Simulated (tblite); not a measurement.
Geometry relaxation of C3H8P2

- system: C3H8P2
- method: GFN2-xTB geometry optimisation, gas phase (tblite 0.8.0)

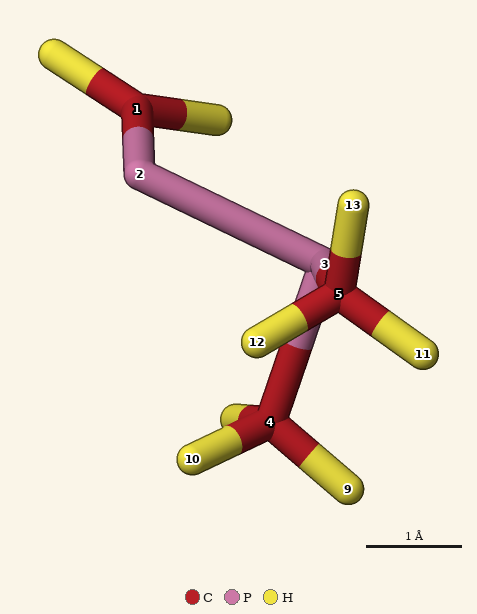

Figure 1. The input geometry (stick view, seen at a tilt; atoms are numbered from 1 in the order of the input). Bond lengths as drawn: C–H 1.08 to 1.11 Å, C–P 1.71 to 1.85 Å and P–P 2.17 Å.

Summary:

```csv
quantity,value
outcome,converged
total energy,−421.6560 eV
hardware,"1 CPU thread, shared host"
wall time,0.68 s
peak memory,0.18 GiB
```

Input file:
```
{"job": {"xc": "GFN2-xTB", "basis": "xTB", "kind": "relax"}, "charge": 0, "multiplicity": 1}
C      2.632300    -0.411300     0.410100
P      1.073200    -0.861100     0.949700
P     -0.079300    -0.197000    -0.759300
C     -0.522400     1.471600    -0.105700
C     -1.633600    -1.095100    -0.326300
H      3.490400    -0.604400     1.050700
H      2.804400     0.079000    -0.564200
H      0.363100     2.121500    -0.070700
H     -1.258300     1.933100    -0.748300
H     -0.952600     1.424200     0.914600
H     -2.441800    -0.773700    -1.002500
H     -1.969100    -0.915600     0.695000
H     -1.510700    -2.170700    -0.460700
```

The first line tells a small driver script what to run in tblite; the rest is the geometry in Å.

Command:
```bash
OMP_NUM_THREADS=1 python <driver script> task.json out
```

Log:
```
step      E/eV     max force
  0    -421.56295    1.795
  1    -421.62823    0.580
  2    -421.64145    0.193
  3    -421.64395    0.090
  4    -421.64505    0.108
  5    -421.64650    0.101
  6    -421.64708    0.052
  7    -421.64739    0.043
  8    -421.64760    0.049
  9    -421.64786    0.044
 10    -421.64806    0.031
 11    -421.64819    0.027
 12    -421.64827    0.022
 13    -421.64836    0.025
 14    -421.64849    0.036
 15    -421.64863    0.039
 16    -421.64875    0.030
 17    -421.64886    0.027
 18    -421.64897    0.032
 19    -421.64907    0.036
 20    -421.64914    0.027
 21    -421.64918    0.017
 22    -421.64922    0.019
 23    -421.64928    0.033
 24    -421.64939    0.048
 25    -421.64956    0.053
 26    -421.64972    0.040
 27    -421.64982    0.027
 28    -421.64988    0.027
 29    -421.64996    0.034
 30    -421.65006    0.035
 31    -421.65015    0.023
 32    -421.65021    0.018
 33    -421.65025    0.021
 34    -421.65031    0.032
 35    -421.65038    0.035
 36    -421.65045    0.026
 37    -421.65051    0.020
 38    -421.65054    0.020
 39    -421.65057    0.023
 40    -421.65064    0.033
 41    -421.65074    0.038
 42    -421.65085    0.029
 43    -421.65094    0.026
 44    -421.65101    0.024
 45    -421.65109    0.027
 46    -421.65120    0.031
 47    -421.65132    0.026
 48    -421.65144    0.029
 49    -421.65153    0.025
 50    -421.65163    0.030
 51    -421.65174    0.034
 52    -421.65184    0.022
 53    -421.65190    0.016
 54    -421.65192    0.011
 55    -421.65194    0.015
 56    -421.65195    0.011
 57    -421.65199    0.019
 58    -421.65203    0.028
 59    -421.65210    0.031
 60    -421.65217    0.032
 61    -421.65225    0.025
 62    -421.65232    0.023
 63    -421.65239    0.025
 64    -421.65247    0.030
 65    -421.65258    0.036
 66    -421.65269    0.030
 67    -421.65280    0.024
 68    -421.65288    0.027
 69    -421.65294    0.016
 70    -421.65299    0.031
 71    -421.65302    0.013
 72    -421.65305    0.013
 73    -421.65309    0.016
 74    -421.65313    0.022
 75    -421.65322    0.031
 76    -421.65336    0.039
 77    -421.65357    0.048
 78    -421.65383    0.062
 79    -421.65412    0.077
 80    -421.65383    0.166
 81    -421.65463    0.054
 82    -421.65481    0.049
 83    -421.65514    0.052
 84    -421.65523    0.050
 85    -421.65529    0.018
 86    -421.65532    0.041
 87    -421.65535    0.020
 88    -421.65539    0.017
 89    -421.65545    0.021
 90    -421.65551    0.020
 91    -421.65557    0.026
 92    -421.65562    0.030
 93    -421.65564    0.021
 94    -421.65568    0.016
 95    -421.65570    0.020
 96    -421.65574    0.015
 97    -421.65576    0.016
 98    -421.65579    0.011
 99    -421.65580    0.028
100    -421.65582    0.009
101    -421.65583    0.008
102    -421.65585    0.007
103    -421.65585    0.006
104    -421.65586    0.004
105    -421.65586    0.004
106    -421.65586    0.004
107    -421.65586    0.004
108    -421.65587    0.004
109    -421.65587    0.006
110    -421.65587    0.007
111    -421.65588    0.009
112    -421.65589    0.007
113    -421.65590    0.007
114    -421.65591    0.008
115    -421.65592    0.009
116    -421.65593    0.007
117    -421.65594    0.007
118    -421.65595    0.008
119    -421.65596    0.010
120    -421.65597    0.012
121    -421.65597    0.008
122    -421.65598    0.008
123    -421.65599    0.006
124    -421.65599    0.006
125    -421.65599    0.005
126    -421.65599    0.004
127    -421.65600    0.003
```

Trajectory as extended XYZ (Å, eV, eV/Å), 8 of the 12 frames kept, from step=0 to step=127:
```
13
Properties=species:S:1:pos:R:3:forces:R:3 step=0 energy=-421.56295
C     2.6323   -0.4113    0.4101   -1.1410  -0.1880   0.0480
P     1.0732   -0.8611    0.9497    1.7640   0.2740  -0.1840
P    -0.0793   -0.1970   -0.7593    0.0140  -0.0570  -0.3650
C    -0.5224    1.4716   -0.1057   -0.0540   0.4140   0.8240
C    -1.6336   -1.0951   -0.3263   -0.6880  -0.0460  -0.1710
H     3.4904   -0.6044    1.0507   -0.3000   0.1420  -0.2930
H     2.8044    0.0790   -0.5642   -0.0680  -0.3950   0.7510
H     0.3631    2.1215   -0.0707   -0.1910  -0.2620  -0.0790
H    -1.2583    1.9331   -0.7483   -0.1460   0.0700  -0.2530
H    -0.9526    1.4242    0.9146    0.2320  -0.0650  -0.4200
H    -2.4418   -0.7737   -1.0025    0.2920  -0.0450   0.1360
H    -1.9691   -0.9156    0.6950    0.1370   0.0750   0.0450
H    -1.5107   -2.1707   -0.4607    0.1490   0.0830  -0.0400
13
Properties=species:S:1:pos:R:3:forces:R:3 step=23 energy=-421.64928
C     2.6158   -0.4242    0.4153    0.0070   0.0000   0.0030
P     1.1092   -0.8628    0.9717   -0.0030   0.0220  -0.0210
P    -0.0718   -0.1962   -0.7615   -0.0020  -0.0060   0.0320
C    -0.5381    1.4760   -0.0915   -0.0020   0.0120   0.0060
C    -1.6424   -1.0848   -0.3340   -0.0130  -0.0060  -0.0030
H     3.4835   -0.5723    1.0363    0.0150  -0.0050   0.0060
H     2.7876    0.0254   -0.5500    0.0020  -0.0080   0.0010
H     0.3428    2.1156   -0.0807   -0.0020  -0.0080  -0.0060
H    -1.2800    1.9173   -0.7548   -0.0070  -0.0030   0.0080
H    -0.9464    1.4064    0.9162    0.0030   0.0010  -0.0150
H    -2.4330   -0.7483   -1.0031    0.0020   0.0040   0.0070
H    -1.9353   -0.8980    0.6984   -0.0010  -0.0060  -0.0120
H    -1.4963   -2.1536   -0.4799    0.0020   0.0040  -0.0060
13
Properties=species:S:1:pos:R:3:forces:R:3 step=34 energy=-421.65031
C     2.6275   -0.4302    0.4200    0.0040  -0.0060  -0.0070
P     1.1154   -0.8240    0.9956   -0.0010  -0.0010  -0.0150
P    -0.0657   -0.1939   -0.7522   -0.0040   0.0040   0.0310
C    -0.5493    1.4768   -0.0907    0.0020  -0.0010  -0.0050
C    -1.6406   -1.0832   -0.3380    0.0100  -0.0010   0.0010
H     3.4975   -0.5715    1.0409   -0.0190  -0.0010  -0.0020
H     2.8015   -0.0206   -0.5628    0.0030  -0.0070   0.0080
H     0.3237    2.1267   -0.0961   -0.0040   0.0100  -0.0070
H    -1.3074    1.9014   -0.7466    0.0030   0.0040   0.0060
H    -0.9419    1.4079    0.9229   -0.0060   0.0040  -0.0060
H    -2.4264   -0.7223   -0.9999   -0.0030  -0.0060   0.0070
H    -1.9332   -0.9171    0.6978    0.0070   0.0000  -0.0050
H    -1.5055   -2.1495   -0.5085    0.0080   0.0010  -0.0050
13
Properties=species:S:1:pos:R:3:forces:R:3 step=57 energy=-421.65199
C     2.6359   -0.4725    0.4254   -0.0130  -0.0010  -0.0020
P     1.1076   -0.7575    1.0215    0.0170   0.0030  -0.0090
P    -0.0582   -0.1533   -0.7439    0.0020  -0.0040   0.0000
C    -0.5848    1.5090   -0.0956   -0.0020   0.0040   0.0030
C    -1.6114   -1.0842   -0.3396   -0.0060  -0.0020   0.0030
H     3.4974   -0.6311    1.0532    0.0040  -0.0040   0.0000
H     2.8282   -0.1194   -0.5752    0.0040  -0.0050   0.0040
H     0.2661    2.1873   -0.1303   -0.0090  -0.0020   0.0050
H    -1.3695    1.8998   -0.7410    0.0020  -0.0030   0.0020
H    -0.9538    1.4433    0.9272   -0.0080   0.0020  -0.0050
H    -2.4191   -0.7117   -0.9679    0.0080   0.0000   0.0000
H    -1.8837   -0.9697    0.7087   -0.0020   0.0040  -0.0070
H    -1.4590   -2.1394   -0.5600    0.0020   0.0080   0.0070
13
Properties=species:S:1:pos:R:3:forces:R:3 step=69 energy=-421.65294
C     2.6538   -0.5091    0.4211   -0.0110  -0.0090  -0.0050
P     1.1186   -0.7112    1.0327    0.0040   0.0120  -0.0030
P    -0.0474   -0.1192   -0.7378    0.0040  -0.0150   0.0050
C    -0.6230    1.5280   -0.0951    0.0010   0.0100  -0.0030
C    -1.5865   -1.0758   -0.3371    0.0020  -0.0020  -0.0010
H     3.5096   -0.6967    1.0494   -0.0020   0.0090  -0.0100
H     2.8585   -0.1894   -0.5884   -0.0040  -0.0070   0.0100
H     0.2067    2.2316   -0.1178    0.0120   0.0020   0.0100
H    -1.4082    1.8957   -0.7532   -0.0090   0.0050   0.0000
H    -1.0072    1.4509    0.9209    0.0000   0.0030   0.0030
H    -2.3970   -0.7132   -0.9677    0.0040  -0.0090   0.0010
H    -1.8619   -0.9620    0.7106   -0.0050  -0.0040  -0.0120
H    -1.4204   -2.1292   -0.5552    0.0040   0.0060   0.0040
13
Properties=species:S:1:pos:R:3:forces:R:3 step=92 energy=-421.65562
C     2.6556   -0.6344    0.3976   -0.0210   0.0030  -0.0010
P     1.1505   -0.4849    1.0941    0.0220   0.0020  -0.0200
P    -0.0183    0.0114   -0.7034    0.0210   0.0040  -0.0040
C    -0.7308    1.6106   -0.0796    0.0000  -0.0010   0.0070
C    -1.4835   -1.0681   -0.3367   -0.0030   0.0030  -0.0060
H     3.5097   -0.8753    1.0092    0.0030   0.0000   0.0050
H     2.8418   -0.5009   -0.6562   -0.0100  -0.0020   0.0110
H     0.0552    2.3632   -0.0526   -0.0050  -0.0010  -0.0020
H    -1.5058    1.9405   -0.7694    0.0030  -0.0070  -0.0020
H    -1.1568    1.4953    0.9159    0.0010   0.0040   0.0080
H    -2.2955   -0.7897   -1.0062   -0.0080  -0.0030   0.0010
H    -1.8106   -0.9614    0.6966    0.0000  -0.0010  -0.0040
H    -1.2159   -2.1058   -0.5270   -0.0030  -0.0010   0.0050
13
Properties=species:S:1:pos:R:3:forces:R:3 step=103 energy=-421.65585
C     2.6497   -0.6735    0.3953   -0.0010  -0.0010  -0.0010
P     1.1660   -0.4119    1.1032   -0.0010  -0.0010   0.0000
P    -0.0062    0.0545   -0.6995    0.0040  -0.0030   0.0000
C    -0.7635    1.6328   -0.0768    0.0010  -0.0020   0.0010
C    -1.4463   -1.0623   -0.3384    0.0020   0.0030   0.0000
H     3.4993   -0.9320    1.0063    0.0000   0.0000   0.0000
H     2.8245   -0.6000   -0.6659    0.0000   0.0010   0.0010
H     0.0005    2.4078   -0.0500   -0.0040   0.0000  -0.0040
H    -1.5468    1.9390   -0.7682    0.0010   0.0010   0.0040
H    -1.1862    1.5067    0.9188    0.0000   0.0010   0.0010
H    -2.2655   -0.7995   -1.0054    0.0000  -0.0030   0.0000
H    -1.7746   -0.9680    0.6957   -0.0030   0.0010  -0.0010
H    -1.1554   -2.0931   -0.5329    0.0010   0.0040   0.0010
13
Properties=species:S:1:pos:R:3:forces:R:3 step=127 energy=-421.65600
C     2.6448   -0.6926    0.3942    0.0020   0.0000   0.0000
P     1.1719   -0.3894    1.1077   -0.0030  -0.0010  -0.0010
P     0.0002    0.0749   -0.6957   -0.0010  -0.0020  -0.0020
C    -0.7765    1.6430   -0.0726   -0.0010   0.0000   0.0000
C    -1.4292   -1.0580   -0.3414    0.0010   0.0010   0.0000
H     3.4918   -0.9652    1.0026    0.0010   0.0010   0.0010
H     2.8149   -0.6328   -0.6687    0.0000  -0.0020   0.0000
H    -0.0277    2.4329   -0.0654    0.0010   0.0000   0.0000
H    -1.5769    1.9284   -0.7531   -0.0020   0.0020   0.0000
H    -1.1802    1.5176    0.9310    0.0000   0.0000   0.0020
H    -2.2430   -0.8144   -1.0225    0.0010  -0.0010   0.0000
H    -1.7736   -0.9574    0.6868    0.0010   0.0010   0.0000
H    -1.1210   -2.0864   -0.5207   -0.0010   0.0010   0.0000
```

Hardware: one thread of Arm Neoverse V1. The machine was shared with other jobs.
